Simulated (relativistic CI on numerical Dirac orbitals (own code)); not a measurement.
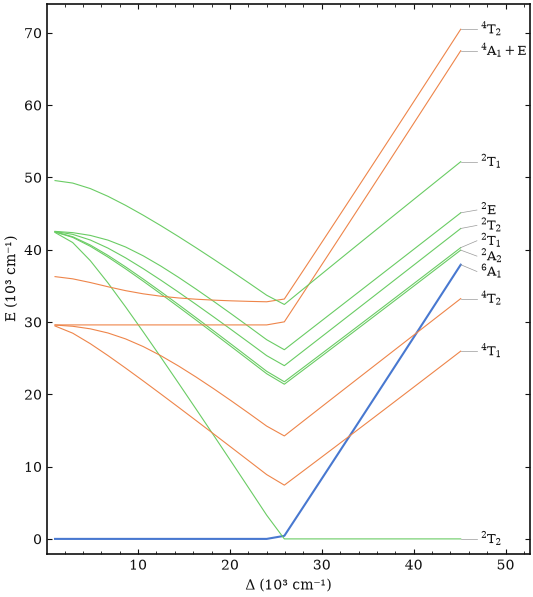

Term energies above the ground term against the cubic field splitting, with B = 960 cm⁻¹, C = 4,000 cm⁻¹. Parametric ligand-field model of a d shell (Racah B and C, crystal field, no spin-orbit coupling), computed by exact diagonalisation. Parity subscripts are left off.

Which d count and geometry does this diagram belong to?

d⁵ in an octahedral field (for d⁵ the octahedral and tetrahedral diagrams are the same). The ground state changes: ⁶A₁ from Δ = 960 cm⁻¹, then ²T₂ from Δ = 25,920 cm⁻¹. This is a change of spin, from S = 2.5 to S = 0.5, between Δ = 24,000 cm⁻¹ and Δ = 25,920 cm⁻¹. At Δ = 45,120 cm⁻¹ the lowest spin-allowed transitions from ²T₂ go to ²A₂ at 39,900 cm⁻¹ (250 nm), ²T₁ at 40,300 cm⁻¹ (248 nm) and ²T₂ at 42,900 cm⁻¹ (233 nm).
